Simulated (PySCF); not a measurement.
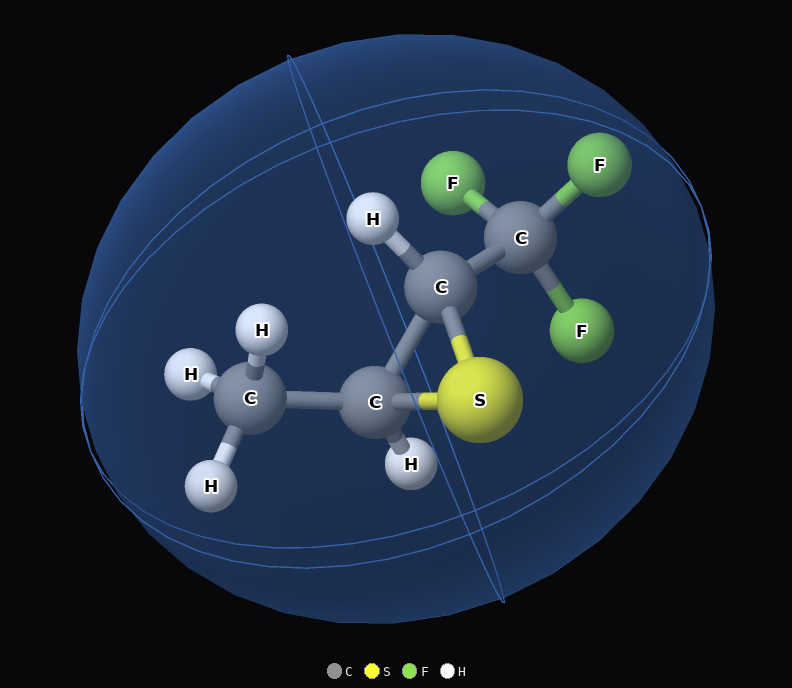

The ellipsoid shows the static dipole polarisability: its half-axes are proportional to the principal values. Geometry: a distorted geometry made from a computed GFN2-xTB structure, not a minimum. Level of theory: ωB97X-D/def2-SVPD (PySCF 2.14.0).

Question: Give the principal values, the mean and the anisotropy.

Answer: Principal values 60.5, 73.8, 74.7 bohr³; mean 69.7 bohr³ (10.32 Å³); anisotropy 13.8 bohr³, so the longest axis is 1.23 times the shortest.

The TDDFT wB97X-D/def2-SVPD run behind this (13 atoms in its input) needed 40 s of wall time on one thread (processor not recorded).
